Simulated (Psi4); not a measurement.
**BiH2F (SMILES [H][Bi]([H])[F]) at MN15/def2-TZVPD (core potential, sweep point 4)**

What is the vertical ionisation energy of BiH2F at MN15/def2-TZVPD (core potential, sweep point 4)? 

The calculation is run with Psi4 1.11.

### Step 1. The structure to begin with

BiH2F has 4 atoms, charge 0, and is taken as a singlet. SMILES: `[H][Bi]([H])[F]`. The shape comes from GFN2-xTB, which is rough for such elements, and wasn't checked as a minimum.

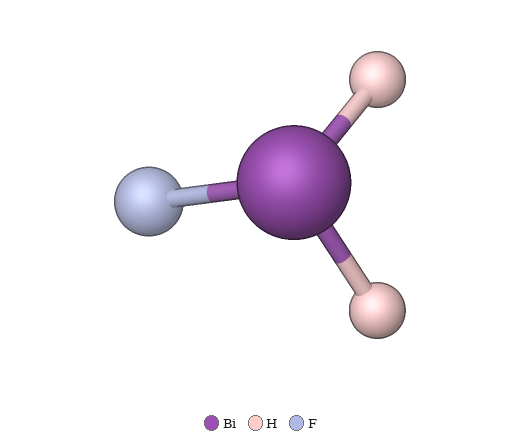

Viewed from a chosen angle; bismuth purple, hydrogen pink, fluorine light blue.

### Step 2. A single-point energy at MN15/def2-TZVPD (core potential, sweep point 4)

File bifh2.dat:

```
memory 1600 MB

molecule system {
  0 1
  Bi     0.05744767     0.12526994     1.53912524
  H      2.76508506     0.08704079    -0.41953810
  H     -1.21035069     2.47998208    -0.46404115
  F     -1.61218205    -2.69229281    -0.65554599
  units bohr
  symmetry c1
}

set {
  basis                def2-TZVPD
  reference            rks
  puream               true
  scf_type             pk
  dft_radial_points    99
  dft_spherical_points 590
}

energy('mn15')
```

Command:

```
psi4 bifh2.dat bifh2.out -n 1
```

bifh2.out:

```text
[...]
    !!!  WARNING: ECP capability is in beta. Please check occupations closely.  !!!
[...]
  Running in c1 symmetry.
[...]
  Nuclear repulsion =   69.954017730922374
[...]
  Multiplicity = 1
[...]
  Nalpha       = 17
  Nbeta        = 17
[...]
    Number of basis functions: 114
[...]
   @RKS iter   1:  -314.97683907977415   -1.63305e+00   6.55713e-03 DIIS/ADIIS
[...]
   @RKS iter   8:  -315.20876791937866   -1.12822e-07   7.63499e-07 DIIS
[...]
    Orbital Energies [Eh]
    ---------------------
    Doubly Occupied:
       1A    -24.209541     2A     -5.883668     3A     -3.670922
       4A     -3.665268     5A     -3.661871     6A     -1.157485
       7A     -1.115594     8A     -1.112477     9A     -1.111773
      10A     -1.106954    11A     -1.083256    12A     -0.687790
      13A     -0.430100    14A     -0.423675    15A     -0.416708
      16A     -0.359406    17A     -0.328894
[...]
  @RKS Final Energy:  -315.20876791937866
   => Energetics <=
    Nuclear Repulsion Energy =             69.9540177309223736
    One-Electron Energy =                -653.2098256459752292
    Two-Electron Energy =                 284.0671847430488128
    DFT Exchange-Correlation Energy =     -16.0201447473746370
    Empirical Dispersion Energy =           0.0000000000000000
    VV10 Nonlocal Energy =                  0.0000000000000000
    Total Energy =                       -315.2087679193786585
[...]
 Multipole Moments:
 ------------------------------------------------------------------------------------
     Multipole            Electronic (a.u.)      Nuclear  (a.u.)        Total (a.u.)
 ------------------------------------------------------------------------------------
 L = 1.  Multiply by 2.5417464519 to convert [e a0] to [Debye]
 Dipole X            :          9.6514075           -9.1121442            0.5392633
 Dipole Y            :         16.3923781          -15.4735043            0.9188738
 Dipole Z            :         18.1036310          -16.9598178            1.1438132
 Magnitude           :                                                    1.5631515
[...]
```

Run time: 24 s. Hardware: 1 thread of Intel Xeon Platinum 8488C (Sapphire Rapids), shared host; peak memory 0.66 GiB.

### Step 3. The doublet cation at the same level

File job.dat:

```
memory 1600 MB

molecule system {
  1 2
  Bi     0.05744767     0.12526994     1.53912524
  H      2.76508506     0.08704079    -0.41953810
  H     -1.21035069     2.47998208    -0.46404115
  F     -1.61218205    -2.69229281    -0.65554599
  units au
  symmetry c1
}

set {
  reference uks
  puream true
  scf_type pk
  dft_radial_points 99
  dft_spherical_points 590
  maxiter 150
}

E, wfn = energy('mn15/def2-TZVPD', return_wfn=True)
print_variables()
```

Command:

```
psi4 job.dat job.out -n 1
```

job.out:

```text
[...]
    !!!  WARNING: ECP capability is in beta. Please check occupations closely.  !!!
[...]
  Running in c1 symmetry.
[...]
  Nuclear repulsion =   69.954017730922374
[...]
  Multiplicity = 2
[...]
  Nalpha       = 17
  Nbeta        = 16
[...]
    Number of basis functions: 114
[...]
   @UKS iter   1:  -314.67827043232990   -1.33448e+00   5.35708e-03 ADIIS/DIIS
[...]
   @UKS iter  11:  -314.81330169474029   -1.13935e-07   7.11370e-07 DIIS
[...]
   @S^2 Observed:                7.584969755E-01
[...]
    Orbital Energies [Eh]
    ---------------------
    Alpha Occupied:
       1A    -24.478136     2A     -6.170607     3A     -3.955493
       4A     -3.954473     5A     -3.949929     6A     -1.429507
       7A     -1.403247     8A     -1.400714     9A     -1.396724
      10A     -1.395761    11A     -1.353578    12A     -0.966500
      13A     -0.692169    14A     -0.678252    15A     -0.672566
      16A     -0.627136    17A     -0.610074
    Alpha Virtual:
      18A     -0.294986    19A     -0.236413    20A     -0.208436
      21A     -0.094276    22A     -0.069084    23A     -0.066687
      24A     -0.059907    25A     -0.032750    26A     -0.030790
[...]
  @UKS Final Energy:  -314.81330169474029
   => Energetics <=
    Nuclear Repulsion Energy =             69.9540177309223736
    One-Electron Energy =                -643.9090442434178385
    Two-Electron Energy =                 274.9711922895151019
    DFT Exchange-Correlation Energy =     -15.8294674717599300
    Empirical Dispersion Energy =           0.0000000000000000
    VV10 Nonlocal Energy =                  0.0000000000000000
    Total Energy =                       -314.8133016947402893
[...]
 Multipole Moments:
 ------------------------------------------------------------------------------------
     Multipole            Electronic (a.u.)      Nuclear  (a.u.)        Total (a.u.)
 ------------------------------------------------------------------------------------
 L = 1.  Multiply by 2.5417464519 to convert [e a0] to [Debye]
 Dipole X            :          9.7681976           -9.1121442            0.6560534
 Dipole Y            :         16.5771227          -15.4735043            1.1036185
 Dipole Z            :         17.6155028          -16.9598178            0.6556850
 Magnitude           :                                                    1.4416319
[...]
```

It took 44 s on 1 thread of Intel Xeon Platinum 8488C (Sapphire Rapids), shared host; peak memory 0.67 GiB.

### Step 4. Results

At MN15/def2-TZVPD (core potential, sweep point 4):

| quantity | value |
| --- | --- |
| singlet BiH2F: total energy | -315.20877 Eh |
| singlet BiH2F: dipole moment | 3.97 D |
| singlet BiH2F: HOMO energy | -8.95 eV |
| singlet BiH2F: LUMO energy | -1.51 eV |
| singlet BiH2F: HOMO–LUMO gap | 7.44 eV |
| doublet cation: total energy | -314.81330 Eh |
| doublet cation: HOMO energy (highest over α and β) | -16.38 eV |
| doublet cation: LUMO energy (lowest over α and β) | -12.57 eV |
| doublet cation: ⟨S²⟩ | 0.758 |
| vertical ionisation energy (to the doublet cation) | 10.761 eV |

What this shows: Removing an electron at fixed nuclei costs 10.76 eV (248 kcal/mol). −ε(HOMO) before ionisation, 8.95 eV, is 1.81 eV below this ionisation energy.
